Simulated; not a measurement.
# Ruthenium, beta-Sn type under revPBE: from relaxation to bulk modulus, part 2 of 2

Aim: take ruthenium in the beta-Sn type structure, relax it, solve it on a dense k-mesh, then scale the cell to 7 volumes from 88 to 112 % of the relaxed one and try a fit of the equation of state. Spin polarisation is left out. The k-meshes are 14×14×10 for the relaxation; 27×27×19 for the dense run; 19×19×13 for the volumes.

DFT, revPBE, plane waves (420 eV) with PAW, scalar-relativistic.

## Step 3: Single point on a dense mesh

File input.yaml:

```yaml
crystal:
  lattice:
    - [-3.0472354942, 2.6330150784, 1.3384134387]
    - [2.6330150784, -3.0472354942, 1.3384134387]
    - [2.2903881176, 2.2903881176, -2.0970588888]
  atoms:
    - { symbol: Ru, position: [0.9806103508, 0.0193896492, 0.0] }
    - { symbol: Ru, position: [0.7693896492, 0.2306103508, 0.5] }
hamiltonian:
  xc: revpbe
  pseudopotentials:
    kind: paw
    paw:
      Ru: "pseudopotentials/Ru.paw"
basis:
  ecutwfc: 420
  fft_grid_basis: typed
kpoints:
  mp_grid: { grid: [27, 27, 19], shift: [0, 0, 0] }
magnetization:
  spin_polarized: false
scf:
  occupations: { method: fermi_dirac, width: 0.1 }
```

Log, shortened:

```text
Warning: RAYON_NUM_THREADS=2 ignored (pool sized by the plan → 2); use --threads N
[...]
Pseudopotentials: kind: paw
Pseudopotential: Ru, paw, valence charge 16, recommended cutoff 420 eV (normal), <dir>
Functional definition: revPBE
[...]
Crystal: 2 atoms, lattice volume = 29.891 Å³
Basis set: ecut = 420 eV, 605 PW (Γ)
Bands: 20, of which v1, the nominal top of the filled ones, is band 16 counted from 1 (15 counted from 0)
Symmetry: 4 space group operations
Space group: C2/c (ITA 15), of the structure as read, at distance tolerance 3.1e-5 Å
k-points: 3598 of 13851
[...]
SCF iter   1: F=—  HF=-11767.153762 eV  |F-HF|=—  |Δ(HF+E_count)|=         —  Δρ=9.19e-3  dr2=1.04e-2  ethr=1.77e-3  ⟨swp⟩=4.9  Hψ=282487  notcnv=0
[...]
SCF iter   7: F=-11767.155317 eV  HF=-11767.155317 eV  |F-HF|=1.25e-8  |Δ(HF+E_count)|=   1.13e-7  Δρ=6.10e-6  dr2=1.76e-8  ethr=3.13e-10  ⟨swp⟩=3.0  Hψ=172844  notcnv=0
[...]
SCF converged after 7 iterations
Free energy (F): -11767.155317 eV
[...]
E sigma→0 (E₀):  -11767.128009 eV
Entropy (-TS):   -0.054615 eV (-27.308 meV/atom)
Fermi energy:    20.967560 eV
[...]
```

It took 31 s on 2 threads of Intel Xeon 6975P-C (Granite Rapids), shared host; peak memory 1.8 GiB.

## Step 4: The cell scaled to 88 % of its volume

File input.yaml:

```yaml
crystal:
  lattice:
    - [-2.9201169312, 2.5231761461, 1.2825801454]
    - [2.5231761461, -2.9201169312, 1.2825801454]
    - [2.1948422215, 2.1948422215, -2.0095779202]
  atoms:
    - { symbol: Ru, position: [0.9806103508, 0.0193896492, 0.0] }
    - { symbol: Ru, position: [0.7693896492, 0.2306103508, 0.5] }
hamiltonian:
  xc: revpbe
  pseudopotentials:
    kind: paw
    paw:
      Ru: "pseudopotentials/Ru.paw"
basis:
  ecutwfc: 420
  fft_grid_basis: typed
kpoints:
  mp_grid: { grid: [19, 19, 13], shift: [0, 0, 0] }
magnetization:
  spin_polarized: false
scf:
  occupations: { method: fermi_dirac, width: 0.1 }
  lower_state_search: "off"
output:
  stress: true
```

Log, shortened:

```text
Warning: RAYON_NUM_THREADS=2 ignored (pool sized by the plan → 2); use --threads N
[...]
[... 3 set-up lines as earlier in the session ...]
[...]
Crystal: 2 atoms, lattice volume = 26.304 Å³
Basis set: ecut = 420 eV, 517 PW (Γ)
Bands: 20, of which v1, the nominal top of the filled ones, is band 16 counted from 1 (15 counted from 0)
[... 1 set-up line as earlier in the session ...]
Space group: C2/c (ITA 15), of the structure as read, at distance tolerance 3.0e-5 Å
k-points: 1240 of 4693
[...]
SCF iter   1: F=—  HF=-11766.704555 eV  |F-HF|=—  |Δ(HF+E_count)|=         —  Δρ=1.09e-2  dr2=1.19e-2  ethr=1.77e-3  ⟨swp⟩=5.0  Hψ=100219  notcnv=0
[...]
SCF iter   7: F=-11766.704088 eV  HF=-11766.704088 eV  |F-HF|=1.75e-8  |Δ(HF+E_count)|=   1.59e-7  Δρ=9.37e-6  dr2=2.35e-8  ethr=3.13e-10  ⟨swp⟩=3.1  Hψ=104277  notcnv=0
[...]
SCF converged after 7 iterations
Free energy (F): -11766.704088 eV
[...]
E sigma→0 (E₀):  -11766.682073 eV
Entropy (-TS):   -0.044031 eV (-22.015 meV/atom)
Fermi energy:    24.542828 eV
[...]
--- Stress (GPa, compression-positive) ---
       48.077831      -0.078003       1.195075
       -0.078003      48.077831       1.195075
        1.195075       1.195075      40.886449
  P = ⅓ Tr σ = 45.6807 GPa (456.807 kbar)
```

Wall time 12 s (2 threads of Intel Xeon 6975P-C (Granite Rapids), shared host); peak memory 0.81 GiB.

## Step 5: The cell scaled to 92 % of its volume

Changes to input.yaml since step 4:

```diff
@@ -2,5 +2,5 @@
   lattice:
-    - [-2.9201169312, 2.5231761461, 1.2825801454]
-    - [2.5231761461, -2.9201169312, 1.2825801454]
-    - [2.1948422215, 2.1948422215, -2.0095779202]
+    - [-2.9637071925, 2.5608410445, 1.3017259553]
+    - [2.5608410445, -2.9637071925, 1.3017259553]
+    - [2.2276058909, 2.2276058909, -2.0395760432]
   atoms:
```

Log, shortened:

```text
Warning: RAYON_NUM_THREADS=2 ignored (pool sized by the plan → 2); use --threads N
[...]
[... 3 set-up lines as earlier in the session ...]
[...]
Crystal: 2 atoms, lattice volume = 27.500 Å³
Basis set: ecut = 420 eV, 541 PW (Γ)
Bands: 20, of which v1, the nominal top of the filled ones, is band 16 counted from 1 (15 counted from 0)
[... 2 set-up lines as earlier in the session ...]
k-points: 1240 of 4693
[...]
SCF iter   1: F=—  HF=-11766.971064 eV  |F-HF|=—  |Δ(HF+E_count)|=         —  Δρ=1.01e-2  dr2=1.07e-2  ethr=1.77e-3  ⟨swp⟩=5.0  Hψ=98986  notcnv=0
[...]
SCF iter   7: F=-11766.971752 eV  HF=-11766.971752 eV  |F-HF|=1.24e-8  |Δ(HF+E_count)|=   1.09e-7  Δρ=7.48e-6  dr2=1.75e-8  ethr=3.13e-10  ⟨swp⟩=4.9  Hψ=94822  notcnv=0
[...]
SCF converged after 7 iterations
Free energy (F): -11766.971752 eV
[...]
E sigma→0 (E₀):  -11766.948184 eV
Entropy (-TS):   -0.047135 eV (-23.567 meV/atom)
Fermi energy:    23.248718 eV
[...]
--- Stress (GPa, compression-positive) ---
       28.229048      -0.042028       0.731387
       -0.042028      28.229048       0.731387
        0.731387       0.731387      23.890700
  P = ⅓ Tr σ = 26.7829 GPa (267.829 kbar)
```

Wall time 12 s (2 threads of Intel Xeon 6975P-C (Granite Rapids), shared host); peak memory 0.84 GiB.

## Step 6: The cell scaled to 96 % of its volume

Changes to input.yaml since step 5:

```diff
@@ -2,5 +2,5 @@
   lattice:
-    - [-2.9637071925, 2.5608410445, 1.3017259553]
-    - [2.5608410445, -2.9637071925, 1.3017259553]
-    - [2.2276058909, 2.2276058909, -2.0395760432]
+    - [-3.0060515877, 2.5974294313, 1.3203245531]
+    - [2.5974294313, -3.0060515877, 1.3203245531]
+    - [2.2594331323, 2.2594331323, -2.0687167808]
   atoms:
```

Log, shortened:

```text
Warning: RAYON_NUM_THREADS=2 ignored (pool sized by the plan → 2); use --threads N
[...]
[... 3 set-up lines as earlier in the session ...]
[...]
Crystal: 2 atoms, lattice volume = 28.696 Å³
Basis set: ecut = 420 eV, 561 PW (Γ)
Bands: 20, of which v1, the nominal top of the filled ones, is band 16 counted from 1 (15 counted from 0)
[... 2 set-up lines as earlier in the session ...]
k-points: 1240 of 4693
[...]
SCF iter   1: F=—  HF=-11767.112272 eV  |F-HF|=—  |Δ(HF+E_count)|=         —  Δρ=9.63e-3  dr2=1.04e-2  ethr=1.77e-3  ⟨swp⟩=5.0  Hψ=98021  notcnv=0
[...]
SCF iter   7: F=-11767.113583 eV  HF=-11767.113583 eV  |F-HF|=1.31e-8  |Δ(HF+E_count)|=   1.10e-7  Δρ=6.71e-6  dr2=1.84e-8  ethr=3.13e-10  ⟨swp⟩=4.8  Hψ=92344  notcnv=0
[...]
SCF converged after 7 iterations
Free energy (F): -11767.113583 eV
[...]
E sigma→0 (E₀):  -11767.088367 eV
Entropy (-TS):   -0.050432 eV (-25.216 meV/atom)
Fermi energy:    22.060527 eV
[...]
--- Stress (GPa, compression-positive) ---
       12.491700      -0.016202       0.359799
       -0.016202      12.491700       0.359799
        0.359799       0.359799      10.437832
  P = ⅓ Tr σ = 11.8071 GPa (118.071 kbar)
```

Wall time 12 s (2 threads of Intel Xeon 6975P-C (Granite Rapids), shared host); peak memory 0.84 GiB.

## Step 7: The cell scaled to 100 % of its volume

Changes to input.yaml since step 6:

```diff
@@ -2,5 +2,5 @@
   lattice:
-    - [-3.0060515877, 2.5974294313, 1.3203245531]
-    - [2.5974294313, -3.0060515877, 1.3203245531]
-    - [2.2594331323, 2.2594331323, -2.0687167808]
+    - [-3.0472354942, 2.6330150784, 1.3384134387]
+    - [2.6330150784, -3.0472354942, 1.3384134387]
+    - [2.2903881176, 2.2903881176, -2.0970588888]
   atoms:
@@ -26 +26,5 @@
   stress: true
+  write_density: true
+  write_potential: true
+  elf: true
+  volumetric_format: npy
```

Log, shortened:

```text
Warning: RAYON_NUM_THREADS=2 ignored (pool sized by the plan → 2); use --threads N
[...]
[... 3 set-up lines as earlier in the session ...]
[...]
Crystal: 2 atoms, lattice volume = 29.891 Å³
Basis set: ecut = 420 eV, 605 PW (Γ)
Bands: 20, of which v1, the nominal top of the filled ones, is band 16 counted from 1 (15 counted from 0)
[... 2 set-up lines as earlier in the session ...]
k-points: 1240 of 4693
[...]
SCF iter   1: F=—  HF=-11767.154181 eV  |F-HF|=—  |Δ(HF+E_count)|=         —  Δρ=9.22e-3  dr2=1.04e-2  ethr=1.77e-3  ⟨swp⟩=4.9  Hψ=97461  notcnv=0
[...]
SCF iter   7: F=-11767.155717 eV  HF=-11767.155717 eV  |F-HF|=1.28e-8  |Δ(HF+E_count)|=   1.19e-7  Δρ=6.16e-6  dr2=1.81e-8  ethr=3.13e-10  ⟨swp⟩=9.0  Hψ=182745  notcnv=0
[...]
SCF converged after 7 iterations
Free energy (F): -11767.155717 eV
[...]
E sigma→0 (E₀):  -11767.128753 eV
Entropy (-TS):   -0.053929 eV (-26.965 meV/atom)
Fermi energy:    20.966012 eV
[...]
--- Stress (GPa, compression-positive) ---
        0.022067       0.003545       0.062516
        0.003545       0.022067       0.062516
        0.062516       0.062516      -0.205358
  P = ⅓ Tr σ = -0.0537 GPa (-0.537 kbar)
--- Band table (eV; the first three rows and the last of 1240) ---
  k-point 0: bands = ["-52.0541", "-51.7995", "-22.4589", "-21.8932", "-21.7778", "-21.4806", "-21.4644", "-21.4537", "13.6421", "15.0175", "15.9431", "17.9036", "18.2288", "19.4772", "19.9321", "20.8690", "21.0939", "22.1922", "23.0764", "24.6192"]
[...]
```

It took 17 s on 2 threads of Intel Xeon 6975P-C (Granite Rapids), shared host; peak memory 0.85 GiB.

The maps below are laid out on this run's own conventional cell (a, b, c = 2.740, 8.033, 2.716 Å).

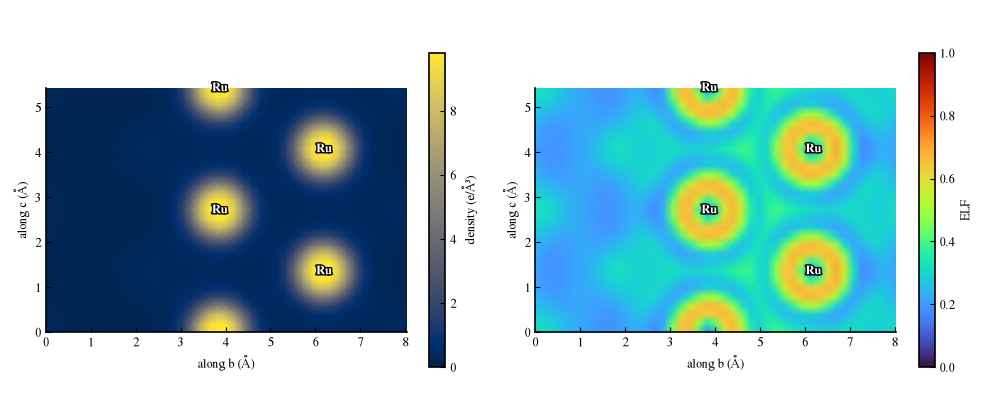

Density (left) and ELF (right) in a lattice plane of the grid's cell (edges 8.03 and 2.72 Å, at 0.500 of the third edge), which holds Ru. Only atoms in the plane are labelled. Both are smooth fields of the valence electrons: close to the nuclei they are not physical.

## Step 8: The cell scaled to 104 % of its volume

Changes to input.yaml since step 7:

```diff
@@ -2,5 +2,5 @@
   lattice:
-    - [-3.0472354942, 2.6330150784, 1.3384134387]
-    - [2.6330150784, -3.0472354942, 1.3384134387]
-    - [2.2903881176, 2.2903881176, -2.0970588888]
+    - [-3.0873352966, 2.6676639871, 1.3560261616]
+    - [2.6676639871, -3.0873352966, 1.3560261616]
+    - [2.3205282598, 2.3205282598, -2.1246549335]
   atoms:
@@ -26,5 +26 @@
   stress: true
-  write_density: true
-  write_potential: true
-  elf: true
-  volumetric_format: npy
```

Log, shortened:

```text
Warning: RAYON_NUM_THREADS=2 ignored (pool sized by the plan → 2); use --threads N
[...]
[... 3 set-up lines as earlier in the session ...]
[...]
Crystal: 2 atoms, lattice volume = 31.087 Å³
Basis set: ecut = 420 eV, 621 PW (Γ)
Bands: 20, of which v1, the nominal top of the filled ones, is band 16 counted from 1 (15 counted from 0)
[... 2 set-up lines as earlier in the session ...]
k-points: 1240 of 4693
[...]
SCF iter   1: F=—  HF=-11767.117338 eV  |F-HF|=—  |Δ(HF+E_count)|=         —  Δρ=8.83e-3  dr2=1.02e-2  ethr=1.77e-3  ⟨swp⟩=4.9  Hψ=96767  notcnv=0
[...]
SCF iter   7: F=-11767.118959 eV  HF=-11767.118959 eV  |F-HF|=1.25e-8  |Δ(HF+E_count)|=   1.24e-7  Δρ=6.07e-6  dr2=1.81e-8  ethr=3.13e-10  ⟨swp⟩=4.8  Hψ=86130  notcnv=0
[...]
SCF converged after 7 iterations
Free energy (F): -11767.118959 eV
[...]
E sigma→0 (E₀):  -11767.090141 eV
Entropy (-TS):   -0.057637 eV (-28.818 meV/atom)
Fermi energy:    19.954744 eV
[...]
--- Stress (GPa, compression-positive) ---
       -9.838118       0.019587      -0.174531
        0.019587      -9.838118      -0.174531
       -0.174531      -0.174531      -8.608973
  P = ⅓ Tr σ = -9.4284 GPa (-94.284 kbar)
```

Run time: 13 s. Hardware: 2 threads of Intel Xeon 6975P-C (Granite Rapids), shared host; peak memory 0.87 GiB.

## Step 9: The cell scaled to 108 % of its volume

Changes to input.yaml since step 8:

```diff
@@ -2,5 +2,5 @@
   lattice:
-    - [-3.0873352966, 2.6676639871, 1.3560261616]
-    - [2.6676639871, -3.0873352966, 1.3560261616]
-    - [2.3205282598, 2.3205282598, -2.1246549335]
+    - [-3.1264196394, 2.7014354708, 1.3731928721]
+    - [2.7014354708, -3.1264196394, 1.3731928721]
+    - [2.3499051538, 2.3499051538, -2.1515521552]
   atoms:
```

Log, shortened:

```text
Warning: RAYON_NUM_THREADS=2 ignored (pool sized by the plan → 2); use --threads N
[...]
[... 3 set-up lines as earlier in the session ...]
[...]
Crystal: 2 atoms, lattice volume = 32.283 Å³
Basis set: ecut = 420 eV, 645 PW (Γ)
Bands: 20, of which v1, the nominal top of the filled ones, is band 16 counted from 1 (15 counted from 0)
[... 1 set-up line as earlier in the session ...]
Space group: C2/c (ITA 15), of the structure as read, at distance tolerance 3.2e-5 Å
k-points: 1240 of 4693
[...]
SCF iter   1: F=—  HF=-11767.018300 eV  |F-HF|=—  |Δ(HF+E_count)|=         —  Δρ=8.42e-3  dr2=9.82e-3  ethr=1.77e-3  ⟨swp⟩=4.8  Hψ=96293  notcnv=0
[...]
SCF iter   6: F=-11767.019947 eV  HF=-11767.019947 eV  |F-HF|=4.81e-9  |Δ(HF+E_count)|=   1.63e-7  Δρ=1.31e-5  dr2=3.90e-8  ethr=3.13e-10  ⟨swp⟩=4.4  Hψ=91912  notcnv=0
[...]
SCF converged after 6 iterations
Free energy (F): -11767.019947 eV
[...]
E sigma→0 (E₀):  -11766.989166 eV
Entropy (-TS):   -0.061562 eV (-30.781 meV/atom)
Fermi energy:    19.017735 eV
[...]
--- Stress (GPa, compression-positive) ---
      -17.606300       0.033690      -0.362741
        0.033690     -17.606300      -0.362741
       -0.362741      -0.362741     -15.219513
  P = ⅓ Tr σ = -16.8107 GPa (-168.107 kbar)
```

Run time: 11 s. Hardware: 2 threads of Intel Xeon 6975P-C (Granite Rapids), shared host; peak memory 0.9 GiB.

## Step 10: The cell scaled to 112 % of its volume

Changes to input.yaml since step 9:

```diff
@@ -2,5 +2,5 @@
   lattice:
-    - [-3.1264196394, 2.7014354708, 1.3731928721]
-    - [2.7014354708, -3.1264196394, 1.3731928721]
-    - [2.3499051538, 2.3499051538, -2.1515521552]
+    - [-3.1645504661, 2.734383053, 1.3899407772]
+    - [2.734383053, -3.1645504661, 1.3899407772]
+    - [2.3785653584, 2.3785653584, -2.1777931823]
   atoms:
```

Log, shortened:

```text
Warning: RAYON_NUM_THREADS=2 ignored (pool sized by the plan → 2); use --threads N
[...]
[... 3 set-up lines as earlier in the session ...]
[...]
Crystal: 2 atoms, lattice volume = 33.478 Å³
Basis set: ecut = 420 eV, 661 PW (Γ)
Bands: 20, of which v1, the nominal top of the filled ones, is band 16 counted from 1 (15 counted from 0)
[... 2 set-up lines as earlier in the session ...]
k-points: 1240 of 4693
[...]
SCF iter   1: F=—  HF=-11766.870414 eV  |F-HF|=—  |Δ(HF+E_count)|=         —  Δρ=7.98e-3  dr2=9.34e-3  ethr=1.77e-3  ⟨swp⟩=4.8  Hψ=95872  notcnv=0
[...]
SCF iter   6: F=-11766.872037 eV  HF=-11766.872037 eV  |F-HF|=7.58e-9  |Δ(HF+E_count)|=   1.85e-7  Δρ=1.30e-5  dr2=3.92e-8  ethr=3.13e-10  ⟨swp⟩=4.4  Hψ=91900  notcnv=0
[...]
SCF converged after 6 iterations
Free energy (F): -11766.872037 eV
[...]
E sigma→0 (E₀):  -11766.839180 eV
Entropy (-TS):   -0.065713 eV (-32.856 meV/atom)
Fermi energy:    18.147371 eV
[...]
--- Stress (GPa, compression-positive) ---
      -23.690978       0.046881      -0.511162
        0.046881     -23.690978      -0.511162
       -0.511161      -0.511161     -20.390384
  P = ⅓ Tr σ = -22.5908 GPa (-225.908 kbar)
```

It took 10 s on 2 threads of Intel Xeon 6975P-C (Granite Rapids), shared host; peak memory 0.9 GiB.

## Step 11: The equation of state

All volumes keep the relaxed shape and fractional coordinates.

| V (Å³/atom) | E − E₀ (meV/atom) | P from the stress (GPa) | P from the fit (GPa) |
| --- | --- | --- | --- |
| 13.152 | 223.3 | 45.68 | 45.57 |
| 13.750 | 90.2 | 26.78 | 26.55 |
| 14.348 | 20.2 | 11.81 | 11.56 |
| 14.946 | 0.0 | -0.05 | -0.29 |
| 15.543 | 19.3 | -9.43 | -9.66 |
| 16.141 | 69.8 | -16.81 | -17.08 |
| 16.739 | 144.7 | -22.59 | -22.94 |

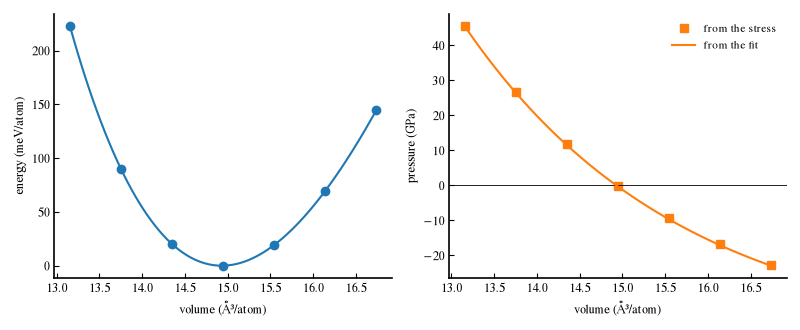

Energy and pressure against volume; the lines are the Birch-Murnaghan fit.

A third-order Birch-Murnaghan fit gives V₀ = 14.929 Å³/atom, B₀ = 264 GPa and B₀′ = 4.8; it misses no point by more than 0.06 meV/atom.

Fit and stress differ a little: one follows E(σ → 0), the other the smeared free energy.

## Step 12: Outcome

This closing draws on all 2 parts.

```
                      quantity                                  value
space group (spins left aside)                          Cmcm (No. 63)
             conventional cell  a = 2.740 Å, b = 8.033 Å, c = 2.716 Å
                        volume                         14.946 Å³/atom
             shortest distance                                2.569 Å
               gap on the mesh           none (levels filled in part)
               relative to hcp                          +314 meV/atom
                   V₀, B₀, B₀′           14.929 Å³/atom, 264 GPa, 4.8
```

From the guessed start the volume grew by 5.0 % in 22 steps. The cell has left its prototype: it ends as Cmcm. What follows belongs to that structure, not to the type named at the start. The mesh has less symmetry than the lattice, which may have let the distortion in. It lies 314 meV/atom above the element's reference form at the same level (hcp, from a run of its own). Levels at the Fermi energy are filled in part, as in a metal. B₀ comes out at 264 GPa; letting shape and positions relax at each volume could only lower it.
